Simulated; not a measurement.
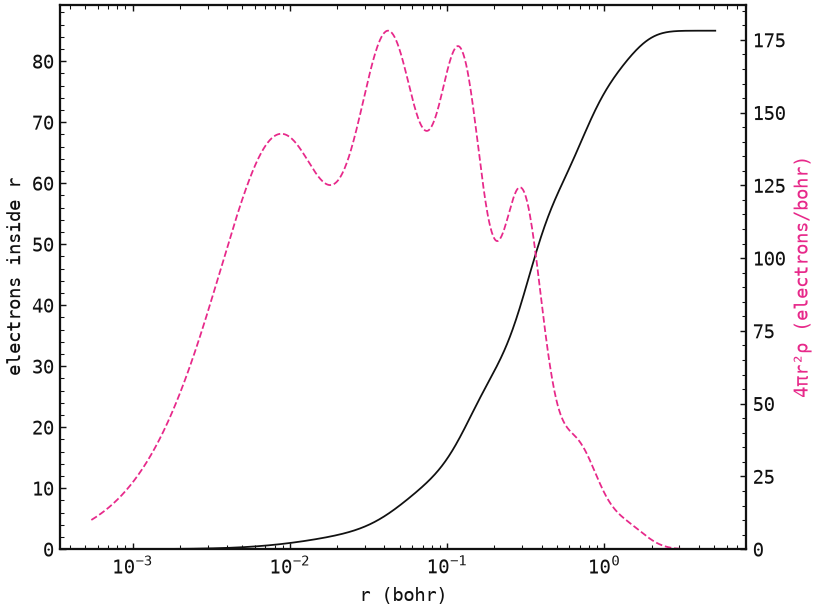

U⁷⁺ (Z = 92, 85 electrons) in the configuration [Xe] 4f14 5d10 6s2 6p5 (6p1/2: 2, 6p3/2: 3). All numbers are computed, not measured: Dirac Kohn-Sham, PBEsol, spin-unpolarised, spherical densities, finite nucleus (the in-house radial solver).

The plot shows the number of electrons inside radius r (solid) and the radial density 4πr²ρ (dashed).

**What does the plot show?**

The count levels off at 85 electrons. Half of them lie within 0.314 bohr, 90 % within 1.10 bohr and 99 % within 2.10 bohr. The radial density has minima at 0.0180, 0.0743 and 0.209 bohr, where the count stands at 2.1, 10.9 and 30.1; these part the shells that the density resolves.

Time and hardware: the run behind this took 0.14 s of wall time on one thread (processor not recorded).
